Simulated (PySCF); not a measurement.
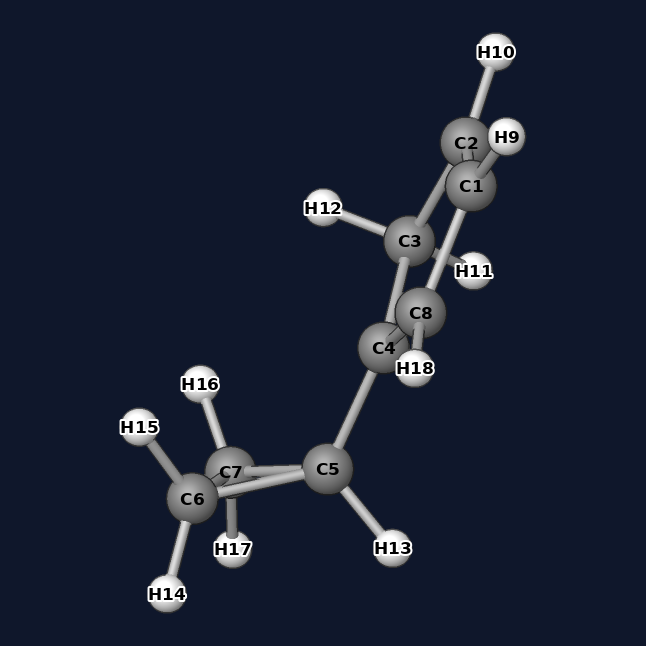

The questions are on isotropic NMR shieldings of the H atoms. Geometry: an image of a reaction path computed with GFN2-xTB, not a minimum. Level of theory: GIAO PBE0/pcSseg-1 NMR shielding, non-relativistic, gas phase (PySCF 2.14.0).

Give the isotropic NMR shieldings of the H atoms atom by atom.

```json
{"atom": "H9", "σ (ppm)": "24.96"}
{"atom": "H10", "σ (ppm)": "25.26"}
{"atom": "H11", "σ (ppm)": "28.72"}
{"atom": "H12", "σ (ppm)": "28.91"}
{"atom": "H13", "σ (ppm)": "29.81"}
{"atom": "H14", "σ (ppm)": "30.88"}
{"atom": "H15", "σ (ppm)": "31.50"}
{"atom": "H16", "σ (ppm)": "31.20"}
{"atom": "H17", "σ (ppm)": "31.08"}
{"atom": "H18", "σ (ppm)": "24.95"}
```

Time and hardware: the PBE0/pcSseg-1 NMR shielding run behind this (18 atoms in its input) took 64 s (wall time) on one thread of Intel Xeon at 2.5 GHz, with a peak memory of 0.88 GiB. The host was shared, so the time is rough.
